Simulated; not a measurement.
# Calculations on BHF2

Part 1: Relaxation

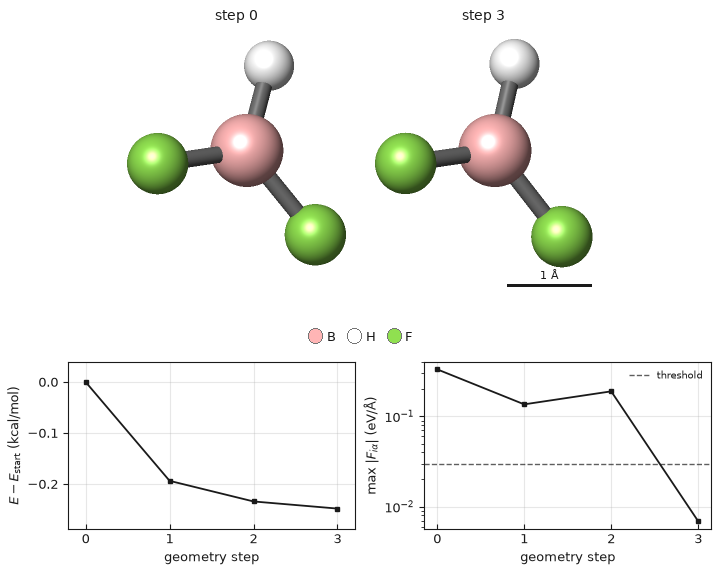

First and last geometry of a relaxation of BHF₂, with the history of the run. The picture is a ball-and-stick view, seen at a tilt.

The run was meant to prepare an end point of a later path (reaction) calculation, from a guessed geometry; whether the relaxed structure still is that end point isn't judged here.

Theory: RKS r2SCAN-D4/def2-mTZVP. Settings: no spin polarisation; force threshold 0.03 eV/Å; at most 50 steps.

### Read the history and describe the run.

It converged. The energy falls by 0.25 kcal/mol in 3 geometry steps. The largest force component goes from 0.33 to 0.0069 eV/Å. The largest move after the best rigid fit is that of the H atom, 0.029 Å. Largest moves by element: H 0.029 Å, F 0.026 Å, B 0.015 Å. Near-neighbour distances that change, for instance: B–H 1.181 → 1.188 Å. Bond angles that change, for instance: H–B–F 117.5° → 121.0°, H–B–F 123.1° → 121.0°. The run took 7.3 s on 1 thread of Arm Neoverse V2, with other jobs on the host, peak memory 0.12 GiB.

Part 2: Relaxation

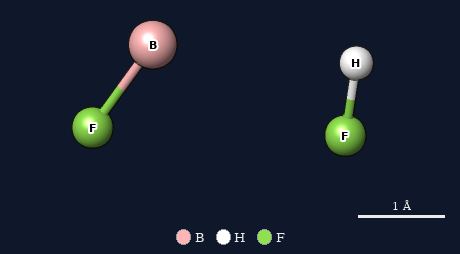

BHF2, before the relaxation. Style: ball-and-stick. Shown at a tilt.

The run was meant to prepare an end point of a later path (reaction) calculation, from a guessed geometry; whether the relaxed structure still is that end point isn't judged here.

Method: RKS r2SCAN-D4/def2-mTZVP.

Input file:
```yaml
crystal:
  periodic: [false, false, false]
  atoms:
    - { symbol: B, position_ang: [-0.871833, -0.001226, 0.222105] }
    - { symbol: H, position_ang: [1.321508, 0.001275, 1.1684] }
    - { symbol: F, position_ang: [1.65215, -0.00105, 0.300067] }
    - { symbol: F, position_ang: [-0.978124, 0.001001, -1.041773] }
basis:
  gaussian: { orbitals: def2-mTZVP }
hamiltonian:
  xc: r2scan
  dispersion: d4
relax:
  f_tol: 0.03
  max_steps: 50
```

Command:
```bash
dft run input.yaml --threads 1 --pin off --max-ram 2048MiB --backend cpu --events-out ev --progress --plain --runs-dir out
```

Where does the relaxation end?

Over 11 accepted moves (13 points after the start) the energy falls by 0.195 eV. The largest force component goes from 0.3 to 0.021 eV/Å. The line search rejected the trial steps at points 2, 9 of the run, counted from 0. F3 moves most after the best rigid fit: 0.89 Å. By element the largest moves are F 0.89 Å, B 0.56 Å, H 0.51 Å. Among the contacts that change: H2–F3 0.929 → 0.948 Å, B1–F4 1.268 → 1.261 Å.

The structure at the end:

```xyz
4

B    -0.5556    0.0001   -0.2452
H     1.2432   -0.0001    0.6678
F     2.1010   -0.0005    1.0718
F    -1.6650    0.0006   -0.8456
```

The end point in the same view:

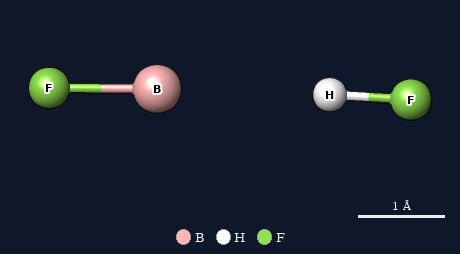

Limits of the set-up: the start holds two separate molecules, 2.4 Å apart at their closest, whose relative position is a soft coordinate.

Part 3: Path

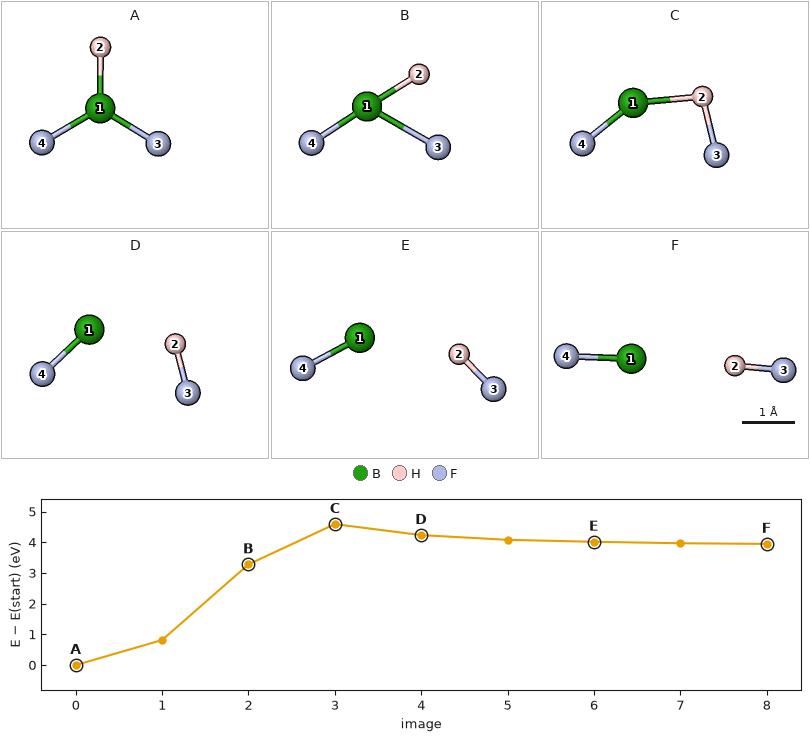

NEB run on BHF₂. Images are numbered from 0 (start) to 8 (end). Frames A to F are images 0, 2, 3, 4, 6, 8. Style: ball-and-stick. Shown face on.

Method: RKS r2SCAN-D4/def2-mTZVP.

The input:
```yaml
crystal:
  periodic: [false, false, false]
  atoms:
    - { symbol: B, position_ang: [0.278596, 0.0, 0.20483] }
    - { symbol: H, position_ang: [0.220279, 0.0, 1.391081] }
    - { symbol: F, position_ang: [1.441489, 0.0, -0.417389] }
    - { symbol: F, position_ang: [-0.816664, 0.0, -0.529724] }
basis:
  gaussian: { orbitals: def2-mTZVP }
hamiltonian:
  xc: r2scan
  dispersion: d4
neb:
  order_check: false
  images: 7
  f_tol: 0.03
  max_iterations: 60
  final_atoms:
    - { symbol: B, position_ang: [-0.60388975, -0.00030204, -0.1255409] }
    - { symbol: H, position_ang: [1.30391899, 0.00010989, 0.52975265] }
    - { symbol: F, position_ang: [2.20934608, 9.604e-05, 0.81125907] }
    - { symbol: F, position_ang: [-1.78567532, 9.612e-05, -0.56667282] }
  initial_path:
    images:
      - { positions_ang: [[0.278596, 0.0, 0.20483], [0.220279, 0.0, 1.391081], [1.441489, 0.0, -0.417389], [-0.816664, 0.0, -0.529724]] }
      - { positions_ang: [[0.20914059, 0.0, 0.15328891], [0.35233712, 0.0, 1.33591928], [1.45951394, 0.0, -0.2764267], [-0.89729166, 0.0, -0.56398349]] }
      - { positions_ang: [[0.13968519, 0.0, 0.10174782], [0.48439524, 0.0, 1.28075755], [1.47753888, 0.0, -0.1354644], [-0.97791932, 0.0, -0.59824297]] }
      - { positions_ang: [[0.07022978, 0.0, 0.05020673], [0.61645336, 0.0, 1.22559583], [1.49556383, 0.0, 0.0054979], [-1.05854697, 0.0, -0.63250246]] }
      - { positions_ang: [[0.00077438, 0.0, -0.00133437], [0.74851148, 0.0, 1.17043411], [1.51358877, 0.0, 0.14646021], [-1.13917463, 0.0, -0.66676195]] }
      - { positions_ang: [[-0.15039165, -7.551e-05, -0.032386], [0.88736336, 2.747e-05, 1.01026374], [1.6875281, 2.401e-05, 0.31265992], [-1.3007998, 2.403e-05, -0.64173966]] }
      - { positions_ang: [[-0.30155768, -0.00015102, -0.06343763], [1.02621523, 5.494e-05, 0.85009338], [1.86146743, 4.802e-05, 0.47885964], [-1.46242498, 4.806e-05, -0.61671738]] }
      - { positions_ang: [[-0.45272372, -0.00022653, -0.09448927], [1.16506711, 8.242e-05, 0.68992301], [2.03540676, 7.203e-05, 0.64505935], [-1.62405015, 7.209e-05, -0.5916951]] }
      - { positions_ang: [[-0.60388975, -0.00030204, -0.1255409], [1.30391899, 0.00010989, 0.52975265], [2.20934608, 9.604e-05, 0.81125907], [-1.78567532, 9.612e-05, -0.56667282]] }
```

Launched with:
```bash
dft run input.yaml --threads 1 --pin off --max-ram 2048MiB --backend cpu --events-out ev --progress --plain --runs-dir out
```

Question: What happens along the path, and what is the barrier?

Answer: Forward barrier 4.59 eV, backward barrier 0.64 eV, with image 3 at the top; the reaction energy is +3.95 eV. Breaking: B1–F3 (1.32 → 1.91 at the top → 2.97 Å), B1–H2 (1.19 → 1.35 at the top → 2.02 Å). Forming: H2–F3 (2.18 → 1.17 at the top → 0.95 Å). The band converged in 14 iterations, with a climbing image at the top.
